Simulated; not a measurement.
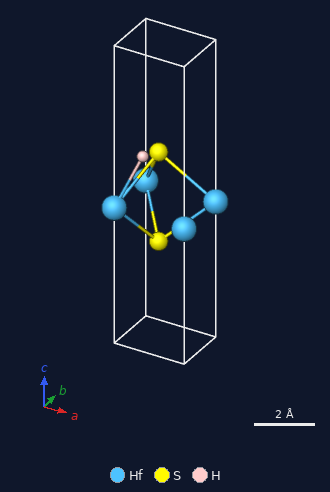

Fig. 1: The structure as given in the input (ball-and-stick view of the cell of the calculation, with the vacuum cut short, seen slightly off an axis). An atom can appear more than once, as a periodic image.

## HfHS2: geometry relaxation (part 1 of 3)

System: HfHS2 (slab, 4 atoms in the cell).
Method: DFT PBE+D3(BJ), scalar-relativistic, plane waves, PAW, PAW set soft_1, spin-polarised.

The input holds or restrains some coordinates. Forces given for the steps count only the free coordinates.

### Input
```yaml
crystal:
  lattice:
    - [3.5128933307, 0.0, 0.0]
    - [-1.7564466654, 3.0422548652, 0.0]
    - [0.0, 0.0, 18.6400026297]
  atoms:
    - { symbol: Hf, position: [0.0, 0.0, 0.2988197709] }
    - { symbol: S, position: [0.3333333333, 0.6666666667, 0.3830472973] }
    - { symbol: S, position: [0.3333333333, 0.6666666667, 0.2145922444] }
    - { symbol: H, position: [0.3333333333, 1.1666666667, 0.4003377208], spin: 1.0 }
basis:
  ecutwfc: 420
kpoints:
  mp_grid: { grid: [9, 9, 1] }
hamiltonian:
  xc: pbe
  pseudopotentials: { kind: paw, paw: { folder: soft_1 } }
  dispersion: d3bj
scf:
  occupations: { method: gaussian, width: 0.05 }
output:
  forces: true
  eigenvalues: true
  populations: true
  write_density: true
  write_potential: true
  elf: true
  volumetric_format: npy
magnetization:
  spin_polarized: true
relax:
  adjacent_minimum: "off"
  f_tol: 0.025
  max_steps: 16
  constraints: [{ sites: [0, 1, 2] }, { sites: [3], fix: xy }]
efield:
  axis: 3
  dipole_correction: true
  ramp_width: 0.04
```

Run as:
```bash
dft run input.yaml --threads 1 --pin off --max-ram 3072MiB --backend cpu --events-out ev --progress --plain --runs-dir out
```

### Log
```
Engine: dft, x86_64-unknown-linux-gnu
Pseudopotentials: kind: paw
Pseudopotential: Hf, paw, valence charge 26, recommended cutoff 420 eV (normal), [file]
Pseudopotential: S, paw, valence charge 6, recommended cutoff 420 eV (normal), [file]
Pseudopotential: H, paw, valence charge 1, recommended cutoff 420 eV (normal), [file]
Functional definition: PBE
  parameter kappa = 0.804
  parameter beta = 0.06672455060314922
  exchange = pbe_x(kappa = kappa, mu = beta*pi^2/3)
  correlation = pbe_c(beta = beta)
Crystal: 4 atoms, lattice volume = 199.208 Å³
Basis set: ecut = 420 eV, 3873 PW (Γ), exchange–correlation on 48×48×250 points (8 copies of the dense FFT grid, shifted against one another)
Bands: 24, of which v1, the nominal top of the filled ones, is band 20 counted from 1 (19 counted from 0)
Symmetry: 2 space group operations
k-points: 25 of 81 (time reversal used)
Non-local potential: Hf, projectors of the file, l = 0: 3, l = 1: 2, l = 2: 2, l = 3: 3
Non-local potential: S, projectors of the file, l = 0: 2, l = 1: 2, l = 2: 1
Non-local potential: H, projectors of the file, l = 0: 2, l = 1: 1
PAW form: soft (Blöchl's): semilocal exchange-correlation on the pseudo side does not see the compensation charge
PAW one-centre angular grid: Hf, 590 points (default); XC on 64 Gauss nodes
PAW one-centre angular grid: S, 110 points (default); XC on 64 Gauss nodes
PAW one-centre angular grid: H, 110 points (default); XC on 64 Gauss nodes
Initial density: superposition of atomic densities (neutral atoms: chi_scale 0, normalization atom)
Starting moments: Σ|m| = 1 μB on 1 of 4 sites
Initial wavefunctions: pseudopotential atomic-orbital guess
Functional: x = pbe(κ = 0.804, μ = 0.2195149727645171), c = pbe(β = 0.06672455060314922)
SCF iter   1: F=—  HF=-17545.950988 eV  |F-HF|=—  |Δ(HF+E_count)|=         —  Δρ=1.61e-2 (↑1.60e-2 ↓1.61e-2)  dr2=2.74e0  dr2_m=1.52e-1  M=0.446 μB ∫|m|=0.512 μB  β_m=0.30  ethr=3.10e-3  p=-0.000 e·Å  D=-1.17e-6 V/Å  ΔV_dip=0.00 eV  dr2_dipole=2.11e-1  V_vac-E_F(+/−)=6.32/6.32 eV  ⟨swp⟩=9.7  Hψ=7396  notcnv=0
efield: sawtooth ramp at fractional position 0.7875 (placed from the atoms, in the widest stretch of the axis that holds none; the zero of the levels goes with the place), width 0.0400; the density the first Hamiltonian is built on has a dipole p = -0.000 e·Å; the dipole correction subtracts the counter field D = -1.17e-6 V/Å, which shifts the + side's vacuum level by +0.00 eV against the − side's; the planar-averaged density in the ramp window peaks in size at 3.4e-6 e/Å³
preconditioner: auto → LDOS  [metal: Δε(μ)=0.032 eV  Ē_g=11.657 eV  σ=0.050 eV  W_gap=0.35  n_scr=18 (ndim 8)  ℏωp=14.6 eV  f_vac=0.641  D(μ)=2.83/eV (n_scr^D=8)]
spin=Collinear: LDOS preconditioning applied to the charge; magnetization (m = ρ↑ − ρ↓) channel mixes plain (no charge-response kernel on spin).
SCF iter   2: F=—  HF=-17545.730701 eV  |F-HF|=—  |Δ(HF+E_count)|=   2.20e-1  Δρ=1.25e-2 (↑1.13e-2 ↓1.25e-2)  dr2=1.20e0  dr2_m=1.08e-1  M=0.397 μB ∫|m|=0.445 μB  β_m=0.30  ethr=3.10e-3  p=0.023 e·Å  D=2.08e-2 V/Å  ΔV_dip=-0.39 eV  dr2_dipole=8.88e-2  V_vac-E_F(+/−)=5.64/6.03 eV  ⟨swp⟩=2.4  Hψ=2047  notcnv=0  defer=13  κ⁻¹=1.0e0(r=1)
SCF iter   3: F=—  HF=-17545.630059 eV  |F-HF|=—  |Δ(HF+E_count)|=   1.01e-1  Δρ=9.17e-3 (↑6.95e-3 ↓9.17e-3)  dr2=2.92e-1  dr2_m=7.84e-2  M=0.341 μB ∫|m|=0.380 μB  β_m=0.30  ethr=3.08e-3  p=0.059 e·Å  D=5.40e-2 V/Å  ΔV_dip=-1.01 eV  dr2_dipole=3.54e-3  V_vac-E_F(+/−)=4.77/5.77 eV  ⟨swp⟩=2.7  Hψ=1819  notcnv=0  defer=13  κ⁻¹=1.1e-2(r=2)
SCF iter   4: F=—  HF=-17545.689514 eV  |F-HF|=—  |Δ(HF+E_count)|=   5.95e-2  Δρ=6.00e-3 (↑5.15e-3 ↓6.00e-3)  dr2=2.21e-2  dr2_m=5.16e-2  M=0.327 μB ∫|m|=0.356 μB  β_m=0.30  ethr=7.48e-4  p=0.076 e·Å  D=6.87e-2 V/Å  ΔV_dip=-1.28 eV  dr2_dipole=3.66e-5  V_vac-E_F(+/−)=4.76/6.04 eV  ⟨swp⟩=3.5  Hψ=2487  notcnv=0  defer=12  κ⁻¹=2.1e-3(r=3)
SCF iter   5: F=—  HF=-17545.732277 eV  |F-HF|=—  |Δ(HF+E_count)|=   4.28e-2  Δρ=5.05e-3 (↑3.96e-3 ↓5.05e-3)  dr2=1.51e-2  dr2_m=3.45e-2  M=0.307 μB ∫|m|=0.331 μB  β_m=0.30  ethr=5.66e-5  p=0.076 e·Å  D=6.94e-2 V/Å  ΔV_dip=-1.29 eV  dr2_dipole=8.27e-4  V_vac-E_F(+/−)=4.72/6.02 eV  ⟨swp⟩=2.2  Hψ=2157  notcnv=0  defer=12  κ⁻¹=1.1e-3(r=4)
SCF iter   6: F=—  HF=-17545.763191 eV  |F-HF|=—  |Δ(HF+E_count)|=   3.09e-2  Δρ=3.92e-3 (↑3.38e-3 ↓3.92e-3)  dr2=4.03e-3  dr2_m=2.37e-2  M=0.292 μB ∫|m|=0.312 μB  β_m=0.30  ethr=3.86e-5  p=0.074 e·Å  D=6.68e-2 V/Å  ΔV_dip=-1.24 eV  dr2_dipole=1.11e-4  V_vac-E_F(+/−)=4.79/6.04 eV  ⟨swp⟩=2.0  Hψ=1944  notcnv=0  defer=12  κ⁻¹=7.2e-4(r=5)
SCF iter   7: F=—  HF=-17545.782660 eV  |F-HF|=—  |Δ(HF+E_count)|=   1.95e-2  Δρ=3.12e-3 (↑3.01e-3 ↓3.12e-3)  dr2=7.17e-4  dr2_m=1.70e-2  M=0.272 μB ∫|m|=0.290 μB  β_m=0.30  ethr=1.03e-5  p=0.073 e·Å  D=6.64e-2 V/Å  ΔV_dip=-1.24 eV  dr2_dipole=5.33e-5  V_vac-E_F(+/−)=4.79/6.03 eV  ⟨swp⟩=2.1  Hψ=2036  notcnv=0  defer=12  κ⁻¹=6.1e-5(r=6)
SCF iter   8: F=—  HF=-17545.796196 eV  |F-HF|=—  |Δ(HF+E_count)|=   1.35e-2  Δρ=2.67e-3 (↑2.47e-3 ↓2.67e-3)  dr2=3.90e-4  dr2_m=1.20e-2  M=0.251 μB ∫|m|=0.269 μB  β_m=0.30  ethr=1.84e-6  p=0.072 e·Å  D=6.55e-2 V/Å  ΔV_dip=-1.22 eV  dr2_dipole=1.94e-5  V_vac-E_F(+/−)=4.81/6.03 eV  ⟨swp⟩=3.0  Hψ=2264  notcnv=0  defer=12  κ⁻¹=8.1e-6(r=7)
SCF iter   9: F=—  HF=-17545.805239 eV  |F-HF|=—  |Δ(HF+E_count)|=   9.04e-3  Δρ=2.23e-3 (↑2.03e-3 ↓2.23e-3)  dr2=4.04e-4  dr2_m=8.27e-3  M=0.237 μB ∫|m|=0.254 μB  β_m=1.13  ethr=1.00e-6  p=0.072 e·Å  D=6.56e-2 V/Å  ΔV_dip=-1.22 eV  dr2_dipole=7.29e-5  V_vac-E_F(+/−)=4.82/6.04 eV  ⟨swp⟩=3.0  Hψ=2135  notcnv=0  defer=12
Mixer restart at iter 9: flushing history
spin-set hold released at iteration 9 (site moments contracting): the magnetisation degrees of freedom join the quasi-Newton model from the next iteration; the mixer history was flushed
SCF iter  10: F=—  HF=-17545.820492 eV  |F-HF|=—  |Δ(HF+E_count)|=   1.53e-2  Δρ=8.47e-4 (↑4.03e-4 ↓8.47e-4)  dr2=1.68e-3  dr2_m=6.84e-4  M=0.222 μB ∫|m|=0.231 μB  β_m=0.36  ethr=1.00e-6  p=0.072 e·Å  D=6.55e-2 V/Å  ΔV_dip=-1.22 eV  dr2_dipole=2.95e-4  V_vac-E_F(+/−)=4.82/6.05 eV  ⟨swp⟩=3.8  Hψ=3010  notcnv=0  defer=12
density mixer auto → msr1: a metal under ldos (density of states about μ 0.60 of a free-electron gas's, 18 screened modes)
SCF iter  11: F=—  HF=-17545.822023 eV  |F-HF|=—  |Δ(HF+E_count)|=   1.53e-3  Δρ=4.40e-4 (↑2.02e-4 ↓4.40e-4)  dr2=7.36e-4  dr2_m=1.58e-4  M=0.227 μB ∫|m|=0.235 μB  β_m=0.68  ethr=1.00e-6  p=0.071 e·Å  D=6.48e-2 V/Å  ΔV_dip=-1.21 eV  dr2_dipole=1.20e-4  V_vac-E_F(+/−)=4.84/6.04 eV  ⟨swp⟩=2.6  Hψ=2114  notcnv=0  defer=11
SCF iter  12: F=—  HF=-17545.822988 eV  |F-HF|=—  |Δ(HF+E_count)|=   9.65e-4  Δρ=2.07e-4 (↑1.38e-4 ↓2.07e-4)  dr2=1.96e-4  dr2_m=4.58e-5  M=0.250 μB ∫|m|=0.258 μB  β_m=0.78  ethr=1.00e-6  p=0.071 e·Å  D=6.44e-2 V/Å  ΔV_dip=-1.20 eV  dr2_dipole=3.63e-5  V_vac-E_F(+/−)=4.84/6.04 eV  ⟨swp⟩=2.2  Hψ=1980  notcnv=0  defer=11
SCF iter  13: F=—  HF=-17545.823272 eV  |F-HF|=—  |Δ(HF+E_count)|=   2.84e-4  Δρ=1.94e-4 (↑1.58e-4 ↓1.94e-4)  dr2=2.52e-5  dr2_m=5.45e-5  M=0.276 μB ∫|m|=0.285 μB  β_m=0.89  ethr=5.02e-7  p=0.070 e·Å  D=6.38e-2 V/Å  ΔV_dip=-1.19 eV  dr2_dipole=2.70e-6  V_vac-E_F(+/−)=4.85/6.04 eV  ⟨swp⟩=2.0  Hψ=1922  notcnv=0  defer=11
SCF iter  14: F=—  HF=-17545.823755 eV  |F-HF|=—  |Δ(HF+E_count)|=   4.84e-4  Δρ=2.17e-4 (↑1.95e-4 ↓2.17e-4)  dr2=1.53e-5  dr2_m=7.55e-5  M=0.313 μB ∫|m|=0.324 μB  β_m=0.51  ethr=4.01e-8  p=0.070 e·Å  D=6.36e-2 V/Å  ΔV_dip=-1.19 eV  dr2_dipole=1.14e-6  V_vac-E_F(+/−)=4.85/6.03 eV  ⟨swp⟩=21.5  Hψ=17304  notcnv=0
SCF iter  15: F=-17545.824859 eV  HF=-17545.824715 eV  |F-HF|=1.44e-4  |Δ(HF+E_count)|=   9.60e-4  Δρ=1.82e-4 (↑1.69e-4 ↓1.82e-4)  dr2=1.79e-5  dr2_m=5.21e-5  M=0.372 μB ∫|m|=0.385 μB  β_m=0.97  ethr=3.93e-8  p=0.070 e·Å  D=6.32e-2 V/Å  ΔV_dip=-1.18 eV  dr2_dipole=3.42e-7  V_vac-E_F(+/−)=4.84/6.02 eV  ⟨swp⟩=21.2  Hψ=17865  notcnv=0
SCF iter  16: F=-17545.824990 eV  HF=-17545.824922 eV  |F-HF|=6.85e-5  |Δ(HF+E_count)|=   2.07e-4  Δρ=1.48e-4 (↑1.42e-4 ↓1.48e-4)  dr2=1.60e-5  dr2_m=3.44e-5  M=0.382 μB ∫|m|=0.397 μB  β_m=0.20  ethr=3.93e-8  p=0.070 e·Å  D=6.32e-2 V/Å  ΔV_dip=-1.18 eV  dr2_dipole=2.77e-7  V_vac-E_F(+/−)=4.84/6.02 eV  ⟨swp⟩=2.8  Hψ=2379  notcnv=0
SCF iter  17: F=-17545.825133 eV  HF=-17545.825070 eV  |F-HF|=6.28e-5  |Δ(HF+E_count)|=   1.49e-4  Δρ=8.02e-5 (↑6.65e-5 ↓8.02e-5)  dr2=5.38e-6  dr2_m=8.52e-6  M=0.394 μB ∫|m|=0.411 μB  β_m=0.23  ethr=3.93e-8  p=0.069 e·Å  D=6.30e-2 V/Å  ΔV_dip=-1.17 eV  dr2_dipole=3.48e-8  V_vac-E_F(+/−)=4.83/6.01 eV  ⟨swp⟩=17.9  Hψ=15986  notcnv=0
SCF iter  18: F=-17545.825089 eV  HF=-17545.824935 eV  |F-HF|=1.54e-4  |Δ(HF+E_count)|=   1.35e-4  Δρ=2.19e-4 (↑2.19e-4 ↓2.15e-4)  dr2=2.50e-5  dr2_m=8.18e-5  M=0.406 μB ∫|m|=0.430 μB  β_m=0.65  ethr=1.38e-8  p=0.069 e·Å  D=6.28e-2 V/Å  ΔV_dip=-1.17 eV  dr2_dipole=3.13e-6  V_vac-E_F(+/−)=4.82/5.99 eV  ⟨swp⟩=20.9  Hψ=17653  notcnv=0  recentre
SCF iter  19: F=-17545.825151 eV  HF=-17545.825138 eV  |F-HF|=1.33e-5  |Δ(HF+E_count)|=   2.03e-4  Δρ=5.30e-5 (↑4.68e-5 ↓5.30e-5)  dr2=2.33e-6  dr2_m=4.20e-6  M=0.397 μB ∫|m|=0.414 μB  β_m=0.72  ethr=1.38e-8  p=0.069 e·Å  D=6.31e-2 V/Å  ΔV_dip=-1.18 eV  dr2_dipole=2.80e-7  V_vac-E_F(+/−)=4.83/6.01 eV  ⟨swp⟩=13.3  Hψ=13883  notcnv=0
SCF iter  20: F=-17545.825166 eV  HF=-17545.825166 eV  |F-HF|=4.82e-7  |Δ(HF+E_count)|=   2.77e-5  Δρ=1.64e-5 (↑1.64e-5 ↓1.64e-5)  dr2=4.42e-7  dr2_m=4.39e-7  M=0.401 μB ∫|m|=0.421 μB  β_m=0.78  ethr=5.96e-9  p=0.069 e·Å  D=6.30e-2 V/Å  ΔV_dip=-1.17 eV  dr2_dipole=8.41e-8  V_vac-E_F(+/−)=4.83/6.00 eV  ⟨swp⟩=16.3  Hψ=14504  notcnv=0
SCF iter  21: F=-17545.825167 eV  HF=-17545.825166 eV  |F-HF|=3.51e-7  |Δ(HF+E_count)|=   4.60e-7  Δρ=1.09e-5 (↑1.09e-5 ↓1.05e-5)  dr2=7.85e-8  dr2_m=1.95e-7  M=0.401 μB ∫|m|=0.421 μB  β_m=0.83  ethr=1.13e-9  p=0.069 e·Å  D=6.30e-2 V/Å  ΔV_dip=-1.17 eV  dr2_dipole=5.33e-9  V_vac-E_F(+/−)=4.83/6.00 eV  ⟨swp⟩=12.1  Hψ=10355  notcnv=0
SCF iter  22: F=-17545.825167 eV  HF=-17545.825167 eV  |F-HF|=5.30e-9  |Δ(HF+E_count)|=   6.30e-7  Δρ=1.35e-6 (↑1.35e-6 ↓1.28e-6)  dr2=4.55e-9  dr2_m=2.59e-9  M=0.401 μB ∫|m|=0.420 μB  ethr=2.01e-10  p=0.069 e·Å  D=6.30e-2 V/Å  ΔV_dip=-1.17 eV  dr2_dipole=7.55e-10  V_vac-E_F(+/−)=4.83/6.00 eV  ⟨swp⟩=12.3  Hψ=11028  notcnv=0
at 1 of the mixer's solves, the last at iteration 14, it left a direction of its history that read negative out of its fit and stepped the other way along it
SCF 1 converged in 22 iterations: F = -17545.825167 eV  dr2 = 4.55e-9
  greatest PAW one-centre occupation: 0.999 electrons in one spin orbital (limit 2), on the Hf atom at site 0 (counted from 0), in its partial waves of l = 0
relax step   1: F+E_penalty+E_count = -17545.82516696 eV  Δ(F+E_penalty+E_count) = +0.000e0 eV  max|allowed force component| = 6.865e-1 eV/Å  Δτ_max = 0.0000 Å  (22 SCF iters, dr2 threshold 1.56e-5 eV, accepted)
Initial density: handed on by an earlier stage of this run
Starting moments: Σ|m| = 1 μB on 1 of 4 sites; this step starts from the density that it was given
Initial wavefunctions: those handed on with the density
iter 1 solved again at ethr=6.88e-5 eV; its pass at ethr=3.10e-3 eV (dr2=2.68e-2 eV) is discarded
SCF iter   1: F=—  HF=-17545.719590 eV  |F-HF|=—  |Δ(HF+E_count)|=         —  Δρ=6.95e-3 (↑4.38e-3 ↓6.95e-3)  dr2=2.83e-2  dr2_m=5.42e-2  M=0.432 μB ∫|m|=0.490 μB  β_m=1.20  ethr=6.88e-5  p=0.069 e·Å  D=6.30e-2 V/Å  ΔV_dip=-1.17 eV  dr2_dipole=1.34e-3  V_vac-E_F(+/−)=4.97/6.14 eV  ⟨swp⟩=2.0  Hψ=5613  notcnv=0  defer=12
efield: sawtooth ramp at fractional position 0.7875 (handed on by an earlier solve), width 0.0400; the density the first Hamiltonian is built on has a dipole p = 0.069 e·Å; the dipole correction subtracts the counter field D = 6.30e-2 V/Å, which shifts the + side's vacuum level by -1.17 eV against the − side's; the planar-averaged density in the ramp window peaks in size at 2.5e-6 e/Å³
preconditioner: auto → Resta (q_TF=auto, 2.079 Å⁻¹)  ε∞=2.5  [insulator: Δε(μ)=0.153 eV  Ē_g=11.827 eV  σ=0.050 eV  W_gap=0.66  n_scr=18 (ndim 8)  ℏωp=14.6 eV  f_vac=0.657  D(μ)=1.56/eV (n_scr^D=6)  ε∞_Penn≈2.5  vacuum switching on, ρ_ref=1.0e-2 e/Å³]
spin=Collinear: Resta preconditioning applied to the charge; magnetization (m = ρ↑ − ρ↓) channel mixes plain (no charge-response kernel on spin).
SCF iter   2: F=—  HF=-17545.892998 eV  |F-HF|=—  |Δ(HF+E_count)|=   1.73e-1  Δρ=1.73e-3 (↑1.46e-3 ↓1.73e-3)  dr2=1.40e-2  dr2_m=3.46e-4  M=0.431 μB ∫|m|=0.441 μB  β_m=1.20  ethr=6.88e-5  p=0.062 e·Å  D=5.66e-2 V/Å  ΔV_dip=-1.06 eV  dr2_dipole=3.30e-6  V_vac-E_F(+/−)=5.03/6.08 eV  ⟨swp⟩=3.3  Hψ=2610  notcnv=0  defer=12  κ⁻¹=1.0e0(r=1)
density mixer auto → broyden: gapped, with many states about μ (density of states about μ 0.54 of a free-electron gas's, 18 screened modes)
SCF iter   3: F=—  HF=-17545.892618 eV  |F-HF|=—  |Δ(HF+E_count)|=   3.80e-4  Δρ=1.09e-3 (↑9.80e-4 ↓1.09e-3)  dr2=5.88e-3  dr2_m=1.46e-5  M=0.431 μB ∫|m|=0.440 μB  β_m=1.20  ethr=3.58e-5  p=0.062 e·Å  D=5.61e-2 V/Å  ΔV_dip=-1.05 eV  dr2_dipole=3.15e-6  V_vac-E_F(+/−)=5.04/6.09 eV  ⟨swp⟩=2.0  Hψ=1509  notcnv=0  defer=14  κ⁻¹=3.7e-2(r=2)
SCF iter   4: F=—  HF=-17545.891825 eV  |F-HF|=—  |Δ(HF+E_count)|=   7.93e-4  Δρ=3.37e-4 (↑3.37e-4 ↓2.58e-4)  dr2=5.19e-4  dr2_m=1.31e-5  M=0.432 μB ∫|m|=0.442 μB  β_m=1.20  ethr=1.51e-5  p=0.060 e·Å  D=5.49e-2 V/Å  ΔV_dip=-1.02 eV  dr2_dipole=6.62e-6  V_vac-E_F(+/−)=5.06/6.09 eV  ⟨swp⟩=2.0  Hψ=1673  notcnv=0  defer=16  κ⁻¹=5.7e-3(r=3)
SCF iter   5: F=—  HF=-17545.891875 eV  |F-HF|=—  |Δ(HF+E_count)|=   5.01e-5  Δρ=1.58e-4 (↑1.55e-4 ↓1.58e-4)  dr2=1.47e-4  dr2_m=8.11e-7  M=0.432 μB ∫|m|=0.442 μB  β_m=1.20  ethr=1.33e-6  p=0.061 e·Å  D=5.52e-2 V/Å  ΔV_dip=-1.03 eV  dr2_dipole=7.52e-6  V_vac-E_F(+/−)=5.06/6.09 eV  ⟨swp⟩=2.0  Hψ=1690  notcnv=0  defer=16  κ⁻¹=3.6e-3(r=4)
SCF iter   6: F=—  HF=-17545.891879 eV  |F-HF|=—  |Δ(HF+E_count)|=   4.02e-6  Δρ=7.86e-5 (↑7.68e-5 ↓7.86e-5)  dr2=4.56e-5  dr2_m=7.30e-8  M=0.432 μB ∫|m|=0.443 μB  β_m=1.20  ethr=3.76e-7  p=0.060 e·Å  D=5.46e-2 V/Å  ΔV_dip=-1.02 eV  dr2_dipole=1.13e-7  V_vac-E_F(+/−)=5.07/6.09 eV  ⟨swp⟩=1.5  Hψ=1383  notcnv=0  defer=16  κ⁻¹=5.4e-4(r=5)
iter 7 did not close the SCF: its close was put off for a magnetic moment that had not settled (scf_convergence_deferred on its scf_iter line)
SCF iter   7: F=-17545.891878 eV  HF=-17545.891878 eV  |F-HF|=1.47e-7  |Δ(HF+E_count)|=   6.71e-7  Δρ=2.39e-5 (↑2.37e-5 ↓2.39e-5)  dr2=5.19e-6  dr2_m=7.35e-8  M=0.432 μB ∫|m|=0.443 μB  β_m=1.20  ethr=7.55e-8  p=0.060 e·Å  D=5.42e-2 V/Å  ΔV_dip=-1.01 eV  dr2_dipole=2.04e-7  V_vac-E_F(+/−)=5.08/6.09 eV  ⟨swp⟩=17.7  Hψ=14518  notcnv=0  κ⁻¹=8.7e-5(r=6)
SCF iter   8: F=-17545.891879 eV  HF=-17545.891879 eV  |F-HF|=9.53e-8  |Δ(HF+E_count)|=   6.93e-7  Δρ=1.29e-5 (↑1.28e-5 ↓1.29e-5)  dr2=1.43e-6  dr2_m=3.45e-9  M=0.432 μB ∫|m|=0.442 μB  ethr=1.33e-8  p=0.059 e·Å  D=5.40e-2 V/Å  ΔV_dip=-1.01 eV  dr2_dipole=6.31e-8  V_vac-E_F(+/−)=5.09/6.09 eV  ⟨swp⟩=9.9  Hψ=10591  notcnv=0
SCF 2 converged in 8 iterations: F = -17545.891879 eV  dr2 = 1.43e-6
relax step   2: F+E_penalty+E_count = -17545.89187904 eV  Δ(F+E_penalty+E_count) = -6.671e-2 eV  max|allowed force component| = 4.816e-2 eV/Å  Δτ_max = 0.1950 Å  (8 SCF iters, dr2 threshold 2.95e-5 eV, accepted)
```

The PBE+D3(BJ) relaxation behind this (4 atoms in its input) took 80 s of wall time on one thread of Intel Xeon 6975P-C (Granite Rapids), with a peak memory of 0.58 GiB. The host was shared, so the time is rough. The program was a development build.
